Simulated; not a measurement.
```sh
dft run in.yaml --threads 2 --pin off --events-out ev --progress --plain --max-ram 4352MiB
```

```yaml
crystal:
  periodic: [false, false, false]
  atoms:
    - {symbol: B, position_ang: [-0.149077, 0.900407, -0.704722]}
    - {symbol: C, position_ang: [-1.044399, 1.564866, -1.474814]}
    - {symbol: C, position_ang: [0.713559, 0.138055, 0.126371]}
    - {symbol: N, position_ang: [0.217059, -1.051950, 0.836985]}
    - {symbol: H, position_ang: [-1.713492, 2.127894, -2.098800]}
    - {symbol: H, position_ang: [1.763354, 0.320906, 0.327074]}
    - {symbol: H, position_ang: [0.732220, -1.896811, 0.562997]}
    - {symbol: H, position_ang: [-0.774323, -1.208388, 0.635786]}
    - {symbol: H, position_ang: [0.321597, -0.954620, 1.853769]}
basis:
  gaussian: {orbitals: def2-TZVPP}
total_charge: 1
hamiltonian: {xc: {name: B3LYP}, dispersion: d4}
```

What structure does this define?

The species is C₂H₅BN⁺. The point group is Cs. Coordination: 1 B linear; 1 C linear; 1 C trigonal planar; 1 N tetrahedral.

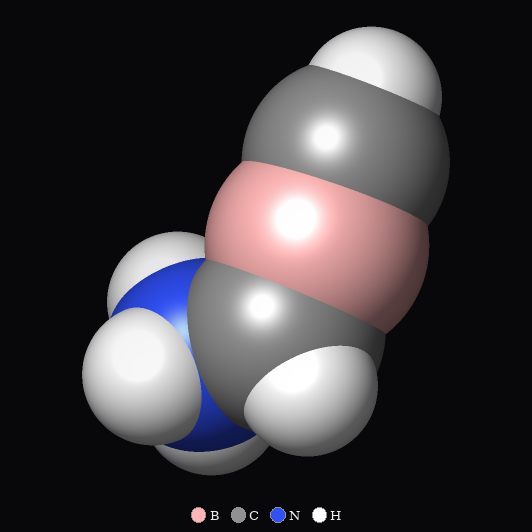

The B3LYP-D4/def2-TZVPP run behind this (9 atoms in its input) needed 2.4 s on 2 threads of Arm Neoverse V2. The host was shared, and the program was a development build.
